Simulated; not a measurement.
# ClFGeH4O: the cost of one run

Method: RKS B3LYP/def2-SVP.

**1. Starting point**

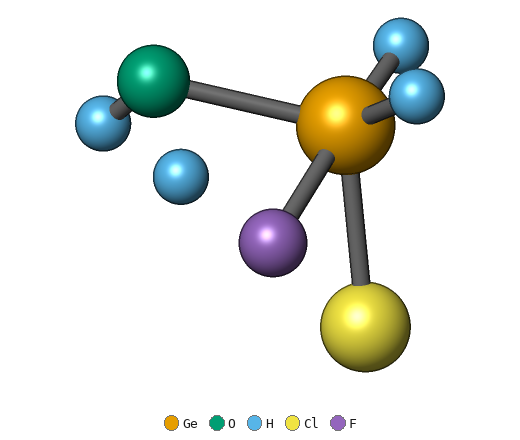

Start, viewed from a chosen angle; germanium amber, oxygen teal, hydrogen blue, chlorine yellow, fluorine purple.

Structure file:

```xyz
8

Ge    0.0000    0.0000    0.0000
O     0.0000    0.0000    2.1200
H    -0.9095   -0.2814    2.4571
H     1.4616    0.0000   -0.5162
H    -0.7300    1.2648   -0.5162
Cl   -1.0456   -1.8115   -0.7393
F     0.7368   -1.7285    0.6243
H     0.4901   -1.1498    1.6998
```

**2. Pulling towards end A**

Springs on the bonds that form and break draw the guess towards this end; the thresholds are loose.

Contents of input.yaml:

```yaml
crystal:
  periodic: [false, false, false]
  atoms:
    - { symbol: Ge, position_ang: [0.0, 0.0, 0.0] }
    - { symbol: O, position_ang: [0.0, 0.0, 2.12] }
    - { symbol: H, position_ang: [-0.9095, -0.2814, 2.4571] }
    - { symbol: H, position_ang: [1.4616, 0.0, -0.5162] }
    - { symbol: H, position_ang: [-0.73, 1.2648, -0.5162] }
    - { symbol: Cl, position_ang: [-1.0456, -1.8115, -0.7393] }
    - { symbol: F, position_ang: [0.7368, -1.7285, 0.6243] }
    - { symbol: H, position_ang: [0.4901, -1.1498, 1.6998] }
basis:
  gaussian: { orbitals: def2-SVP }
hamiltonian:
  xc: b3lyp
relax:
  f_tol: 0.15
  max_steps: 25
  restrain:
    - { distance: [0, 6], at: 2.88, k: 30.0 }
    - { distance: [7, 1], at: 2.21, k: 30.0 }
    - { distance: [0, 1], at: 1.77, k: 30.0 }
    - { distance: [7, 6], at: 0.92, k: 30.0 }
```

Started as:

```console
> dft run input.yaml --threads 2 --pin off --max-ram 3072MiB --backend cpu --events-out ev --progress --plain --runs-dir out
```

**Question.** How long does this run take on 2 threads of Arm Neoverse V1, shared host, and how much memory does it need?

About 29 s, with a peak of 0.22 GiB.
